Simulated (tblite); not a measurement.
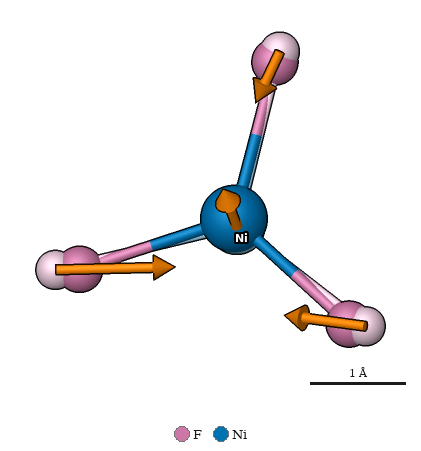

This is a relaxation of NiF₃ (multiplicity 4). The starting structure is drawn faded, the final one solid; orange arrows show the displacements, 5 times their true length. The two geometries are superimposed by the best rigid fit.

Style: ball-and-stick. Shown from a free direction.

Computed with GFN2-xTB geometry optimisation, gas phase in tblite. 

**Atoms of which element are displaced furthest, and by how much?**

Fluorine: up to 0.26 Å, against 0.13 Å for nickel.

**What did the optimiser do to the structure, and how much energy did it gain?**

After 21 geometry steps the energy has fallen by 15.3 kcal/mol. An F atom moves most after the best rigid fit: 0.26 Å. Largest moves by element: F 0.26 Å, Ni 0.13 Å. Some distances before and after: F–Ni 1.970 → 1.726 Å, F–Ni 1.903 → 1.731 Å, F–Ni 1.866 → 1.731 Å. Bond angles that change, for instance: F–Ni–F 127.1° → 120.3°, F–Ni–F 114.1° → 119.4°, F–Ni–F 116.7° → 120.3°.

The GFN2-xTB geometry optimisation behind this (4 atoms in its input) took 0.05 s on one thread of Intel Xeon Platinum 8488C, with a peak memory of 0.18 GiB. The host was shared with other jobs.
